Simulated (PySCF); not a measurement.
**C7H14SSi: NMR shielding calculation**

- system: C7H14SSi
- method: GIAO PBE0/pcSseg-1 NMR shielding, non-relativistic, IEF-PCM chloroform (PySCF 2.14.0)

The geometry comes from this level: PBE0-D3(BJ)/def2-SVP. It belongs to a series of runs on one base structure; here: solvent chloroform. Figures and captions count atoms from 1; the log counts them from 0 in places.

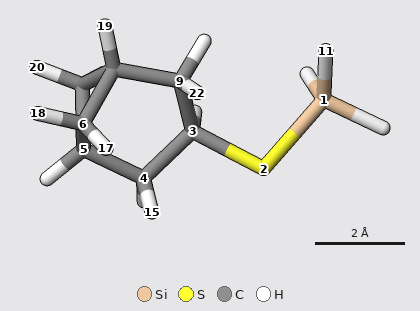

Fig. 1: The input geometry (stick view, seen at a tilt; atoms are numbered from 1 in the order of the input).

Input file
```
{"job": {"kind": "nmr", "xc": "PBE0", "basis": "pcSseg-1", "solvent": "chloroform", "pop": true}, "charge": 0, "multiplicity": 1}
Si     3.232055     0.398864     0.289676
S      1.787180    -1.168205     0.111503
C      0.293198    -0.204427    -0.356222
C     -0.771976    -1.179047    -0.876794
C     -2.158900    -0.534719    -0.811619
C     -2.530742    -0.277379     0.662320
C     -1.710759     1.022810     0.544603
C     -2.070110     1.003317    -0.961030
C     -0.229878     0.702716     0.763930
H      3.194809     1.274682    -0.923435
H      3.022907     1.264625     1.490716
H      4.556747    -0.275918     0.400820
H      0.593181     0.434118    -1.200974
H     -0.512024    -1.473534    -1.905628
H     -0.776892    -2.104636    -0.276020
H     -2.879489    -1.079051    -1.440444
H     -2.214050    -1.021385     1.411851
H     -3.605256    -0.073285     0.782654
H     -2.025341     1.890342     1.144813
H     -3.064807     1.439611    -1.133633
H     -1.364988     1.434366    -1.689217
H     -0.101698     0.211077     1.742255
H      0.371556     1.626481     0.794982
```

The first line tells a small driver script what to run in PySCF; the rest is the geometry in Å.

Machine: 1 CPU thread, shared host.

Command:
```bash
OMP_NUM_THREADS=1 python <driver script> task.json out
```

The program's output
```
coarse grid: 19536 points
cycle   1  E = -962.0924197355  dE =  9.945e-01  |g| = 3.779e-01  |ddm| = 4.331e+00
cycle   2  E = -962.0840661440  dE =  8.354e-03  |g| = 4.385e-01  |ddm| = 8.527e-01
cycle   3  E = -962.1330321969  dE = -4.897e-02  |g| = 5.563e-02  |ddm| = 4.997e-01
cycle   4  E = -962.1335640969  dE = -5.319e-04  |g| = 2.678e-02  |ddm| = 9.669e-02
cycle   5  E = -962.1337254952  dE = -1.614e-04  |g| = 6.082e-03  |ddm| = 3.352e-02
cycle   6  E = -962.1337336367  dE = -8.141e-06  |g| = 1.710e-03  |ddm| = 6.897e-03
final grid: 177336 points
cycle   7  E = -962.1933895059  dE = -6.248e-05  |g| = 9.929e-03  |ddm| = 5.581e-02
cycle   8  E = -962.1933683289  dE =  2.118e-05  |g| = 1.364e-02  |ddm| = 2.432e-02
cycle   9  E = -962.1934144394  dE = -4.611e-05  |g| = 8.846e-04  |ddm| = 1.471e-02
cycle  10  E = -962.1934145924  dE = -1.529e-07  |g| = 3.230e-04  |ddm| = 1.395e-03
cycle  11  E = -962.1934146181  dE = -2.572e-08  |g| = 7.253e-05  |ddm| = 3.704e-04
cycle  12  E = -962.1934146193  dE = -1.143e-09  |g| = 2.417e-05  |ddm| = 9.759e-05
cycle  13  E = -962.1934146194  dE = -1.448e-10  |g| = 2.463e-06  |ddm| = 2.604e-05
```

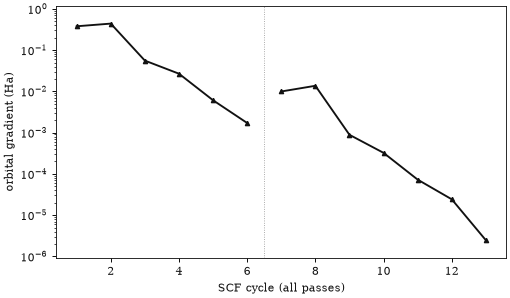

Fig. 2: Convergence of the self-consistent field: orbital gradient against the SCF cycle. The dotted line marks the change from a coarse to the final integration grid. The first 6 cycles use a coarse grid, the final grid takes over at cycle 7, and the field converges after 13 cycles in all.

```
converged SCF energy = -962.1934146194

GIAO shielding tensors (ppm)
atom      isotropic    diamagn.    paramagn.     s11        s22        s33       span
  0 Si     402.942     878.202    -475.260    351.606    391.586    465.633    114.027
  1 S      636.854    1057.832    -420.978    478.895    545.991    885.677    406.782
  2 C      144.138     249.286    -105.148    125.848    139.319    167.246     41.398
  3 C      142.954     243.397    -100.443    127.443    137.270    164.151     36.708
  4 C      148.409     250.128    -101.719    134.658    153.331    157.239     22.580
  5 C      143.349     252.591    -109.241    128.193    140.900    160.954     32.761
  6 C      148.490     245.763     -97.273    134.714    153.578    157.179     22.464
  7 C      156.844     250.515     -93.671    146.260    161.670    162.602     16.343
  8 C      141.830     245.859    -104.029    121.289    143.205    160.996     39.708
  9 H       26.641      28.260      -1.618     23.079     24.720     32.126      9.047
 10 H       26.576      28.159      -1.583     22.460     25.224     32.044      9.584
 11 H       26.715      27.046      -0.332     23.117     24.063     32.965      9.848
 12 H       28.119      32.874      -4.756     23.278     29.063     32.015      8.737
 13 H       28.982      29.840      -0.858     23.936     28.257     34.753     10.816
 14 H       29.645      29.844      -0.199     24.867     30.342     33.727      8.860
 15 H       29.070      31.104      -2.034     23.529     27.193     36.486     12.957
 16 H       30.166      30.335      -0.169     25.791     28.668     36.040     10.248
 17 H       29.105      31.475      -2.369     25.709     26.844     34.762      9.053
 18 H       29.108      31.007      -1.899     23.554     27.465     36.305     12.751
 19 H       29.437      31.210      -1.773     25.837     26.882     35.593      9.756
 20 H       29.609      30.489      -0.880     24.259     28.991     35.578     11.319
 21 H       29.662      30.978      -1.316     25.206     30.500     33.281      8.074
 22 H       28.967      31.839      -2.872     23.174     29.765     33.963     10.789
```

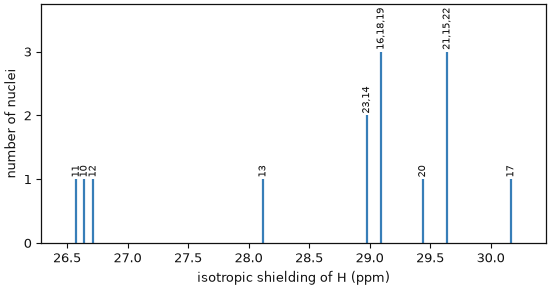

Fig. 3: Isotropic shieldings of the hydrogen nuclei in this fixed geometry, labelled by atom number; shielding grows to the right, so chemical shift grows to the left. The least shielded is H11 (26.6 ppm), the most shielded H17 (30.2 ppm).

Summary

```tsv
quantity	value
outcome	converged
total energy	−962.193415 hartree
HOMO	−6.92 eV
LUMO	0.37 eV
dipole moment	2.31 D
isotropic shielding, Si	402.9 ppm
isotropic shielding, S	636.9 ppm
isotropic shielding, C	141.8 to 156.8 ppm
isotropic shielding, H	26.6 to 30.2 ppm
wall time	1.7 min
peak memory	1.3 GiB
```

Hardware: one thread of Arm Neoverse N1. The machine was shared with other jobs.
